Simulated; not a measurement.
# Where K sits on Ni(111)

K atoms on one face of a Ni(111) slab of four planes, one for every four atoms of the outermost plane. The atoms were relaxed with PBE. Deeper planes are drawn paler.

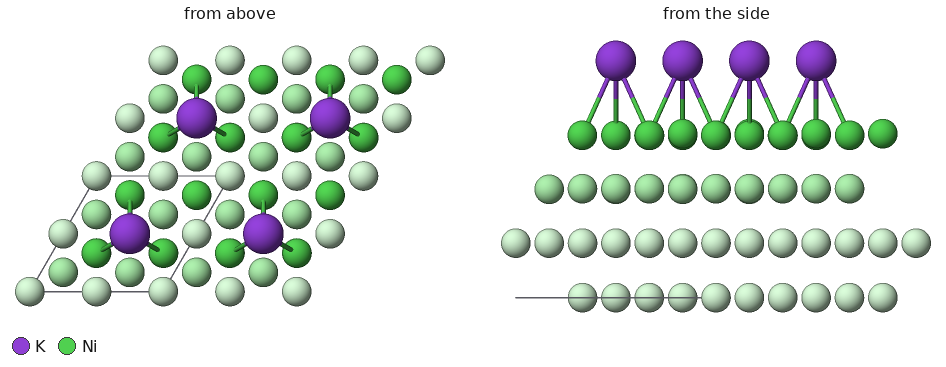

Each K sits in a hollow between three atoms, 2.76 Å above the outermost plane of Ni, with K–Ni distances of 3.13 Å. No atom of the second plane lies below it, which makes it the fcc hollow. Whether another site would be lower in energy isn't told by this run.

Cost of the run (relaxation of atoms and DOS, PBE, spin-polarised, KNi16, 17 atoms, k-mesh 6×6×1, cutoff 420 eV): 4.7 min of wall time on 4 threads of Arm Neoverse V2, shared host.
